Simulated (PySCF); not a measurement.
# C$_{7}$H$_{13}$NOSi (SMILES C=C/C(=C\[SiH3])CC(=O)NC): what the fields show

Input file:

```
{"job": {"kind": "nmr", "xc": "PBE0", "basis": "pcSseg-1"}, "charge": 0, "multiplicity": 1}
C     -2.646657     1.804339     0.267190
C     -1.952537     0.779680     0.751085
C     -0.928158     0.022492     0.049103
C     -0.456686    -1.129648     0.549587
Si    -0.948733    -1.965788     2.159455
C     -0.443344     0.559598    -1.278103
C      0.963935     0.102934    -1.633520
O      1.233584    -0.530768    -2.630599
N      1.897598     0.513875    -0.743982
C      3.289003     0.154046    -0.857629
H     -3.400894     2.295568     0.857790
H     -2.510992     2.186359    -0.730620
H     -2.158756     0.431347     1.754660
H      0.277993    -1.656974    -0.047958
H     -2.386231    -2.245147     2.201691
H     -0.590952    -1.106291     3.296321
H     -0.201893    -3.220052     2.254337
H     -1.114150     0.226940    -2.074278
H     -0.449173     1.652006    -1.263804
H      1.599964     0.977154     0.099769
H      3.918939     1.043729    -0.807130
H      3.419760    -0.329706    -1.824620
H      3.583628    -0.538710    -0.065730
```

Run with:

```sh
OMP_NUM_THREADS=1 python probes_run.py task.json out
```

Geometry: GFN2-xTB.

Method: PBE0/pcSseg-1, SCF density, gas phase, non-relativistic in PySCF 2.14.0.

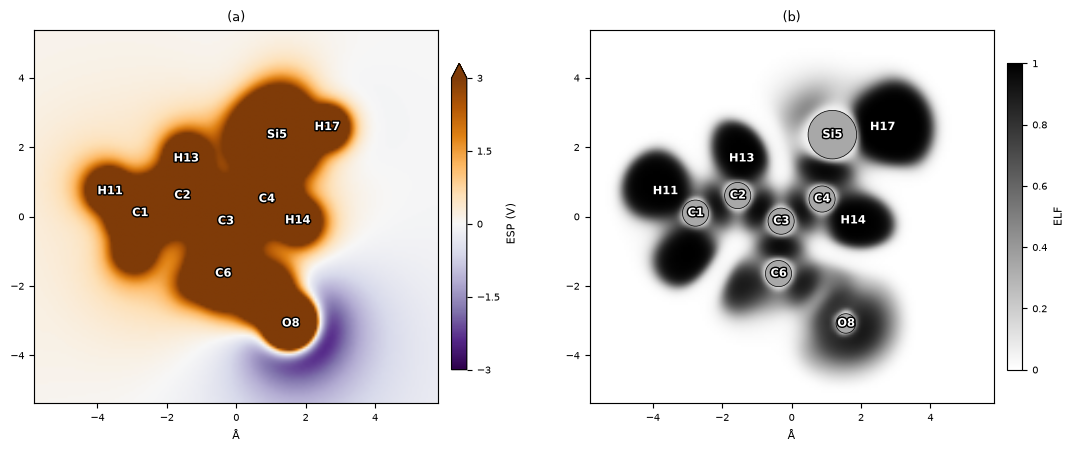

Figure 1. (a) molecular electrostatic potential; (b) electron localisation function on the plane of atoms C2, C3 and C6. Grey discs cover the atomic cores in the ELF map.

**What do the fields say about this system?**

- The section cuts through C, Si, O and H sites.
- C–C (1.33 Å): the ELF peaks at about 0.95 between the atoms; a short, multiple covalent bond.
- C–Si (1.88 Å): the ELF peaks at about 0.95 between the atoms (a shared electron pair).
- C–C (1.45 Å): the ELF peaks at about 0.95 between the atoms, as expected for localised, covalent bonding.
- The ELF also peaks beside O8, away from the bonds: lone-pair regions.
- In this plane, outside the dense part of the molecule, the potential is most negative (−2.4 V) near O8.

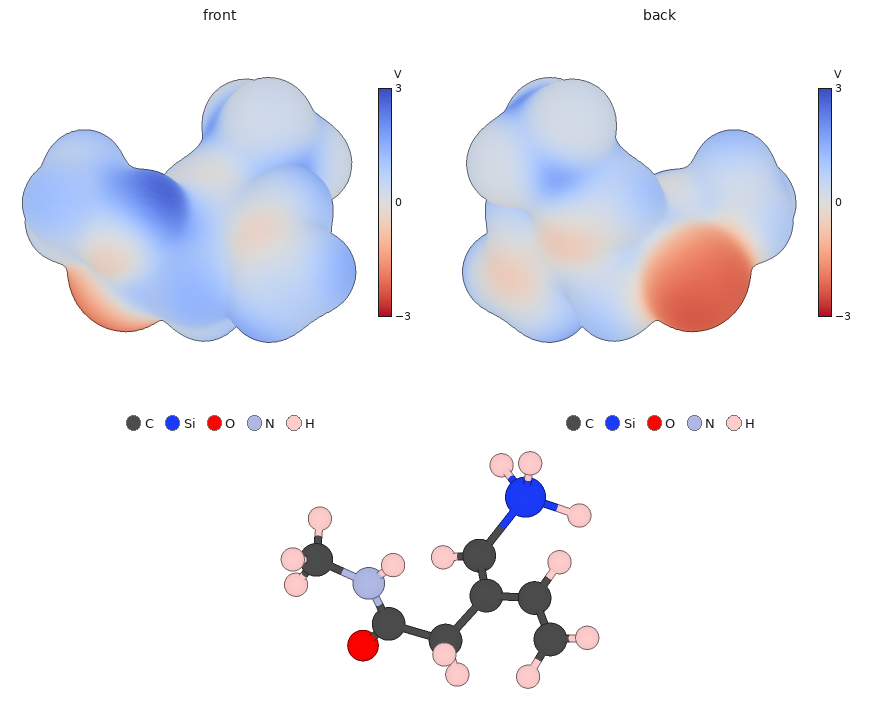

Figure 2. The molecular electrostatic potential painted on the density surface at 0.004 e/bohr³, seen from the front and from behind; red is negative and blue positive. The bare structure is drawn below in the same view.

**Which sites attract a positive test charge, and which a negative one?**

A positive charge is drawn to the negative regions and a negative charge to the positive ones. The most negative region (about −2.3 V) lies over O8, the most positive (about +2.5 V) over H20. O8 is a likely acceptor of a hydrogen bond.

**How polar is the molecule by this calculation?**

Its dipole moment is 3.48 D.

The PBE0/pcSseg-1 NMR shielding run behind this (23 atoms in its input) needed 2.2 min of wall time on one thread of Arm Neoverse N1, with a peak memory of 1.2 GiB. The host was shared with other jobs.
